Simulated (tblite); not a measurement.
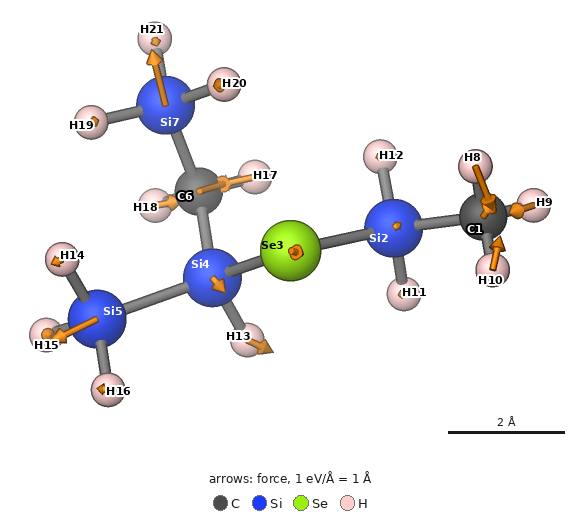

Starting geometry of C$_{2}$H$_{14}$SeSi$_{4}$ with the computed forces as orange arrows. A ball-and-stick model, seen at a tilt.

The calculation used GFN2-xTB geometry optimisation, gas phase (tblite 0.8.0). 

> What follows when this structure is relaxed?

It isn't relaxed: the largest force vector, on Si atoms, is 1.13 eV/Å. The final displacements have little in common with the starting forces (cosine between the two patterns 0.24). Over 78 geometry steps the energy falls by 0.307 eV. The atom that moves furthest after the best rigid fit is H15 (0.38 Å). Largest moves by element: H 0.38 Å, Se 0.35 Å, Si 0.20 Å, C 0.12 Å. Some distances before and after: Si4–Si5 2.243 → 2.323 Å, C6–Si7 1.868 → 1.905 Å, C1–H8 1.115 → 1.087 Å, Se3–Si4 2.303 → 2.331 Å. Among the angles between lasting bonds that change: Si2–Se3–Si4 90.9° → 102.5°, Si5–Si4–H13 108.2° → 115.7°, Se3–Si4–H13 108.9° → 102.5°. The run took 0.9 s on 1 thread of Arm Neoverse V2, with other jobs on the host.
